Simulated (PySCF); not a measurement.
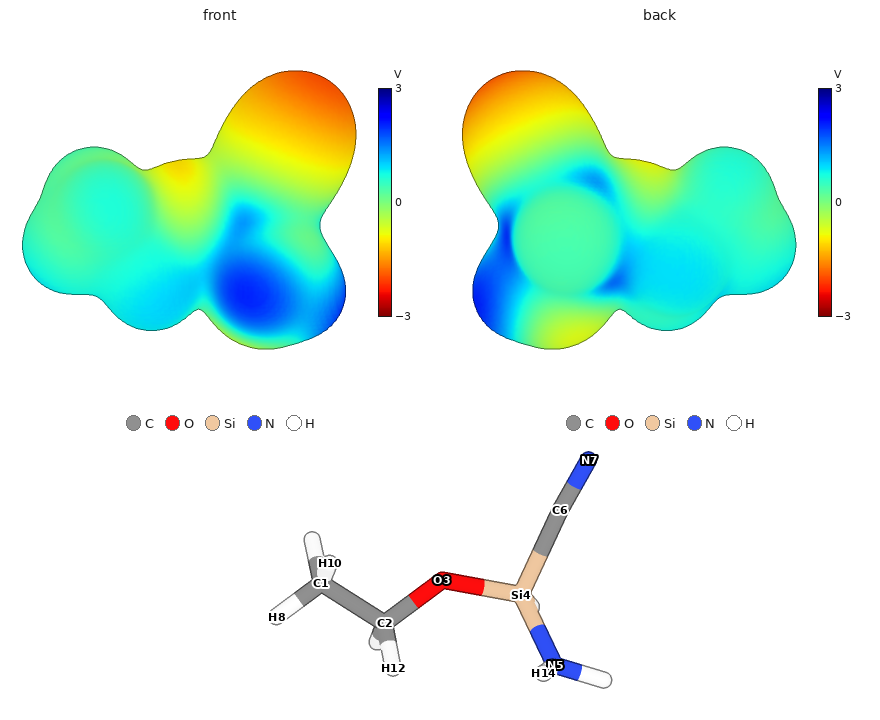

The picture shows: C3H8N2OSi. The electrostatic potential painted on the density surface at 0.002 e/bohr³, seen from the front and from behind; the colour scale runs from red (negative) to blue (positive). The bare structure is drawn below in the same view.

Geometry: GFN2-xTB.

Level of theory: B3LYP/def2-SVPD, SCF density, gas phase in PySCF.

```tsv
atom	x (Å)	y (Å)	z (Å)
C	2.3458	0.3868	-0.8495
C	1.2515	-0.4378	-0.1906
O	0.1535	0.3858	0.0883
Si	-1.2308	0.0538	0.8447
N	-2.0658	-1.2514	0.0931
C	-2.0676	1.7222	0.6932
N	-2.6539	2.7037	0.6323
H	3.1895	-0.2495	-1.1021
H	2.6784	1.1696	-0.1730
H	1.9654	0.8524	-1.7551
H	1.6198	-0.8843	0.7406
H	0.9352	-1.2519	-0.8536
H	-1.1051	-0.3067	2.2545
H	-2.0740	-1.3220	-0.9128
H	-2.9461	-1.5628	0.4680
```

### Which sites attract a positive test charge, and which a negative one?

A positive charge is drawn to the negative regions and a negative charge to the positive ones. The most negative region (about −1.9 V) lies over N7, the most positive (about +2.0 V) over H14 and H15. N7 is a likely acceptor of a hydrogen bond.

Cost: the TDDFT B3LYP/def2-SVPD run behind this (15 atoms in its input) took 57 s (wall time) on one thread of Arm Neoverse V1, with a peak memory of 0.84 GiB. The host was shared with other jobs, which can slow a run.
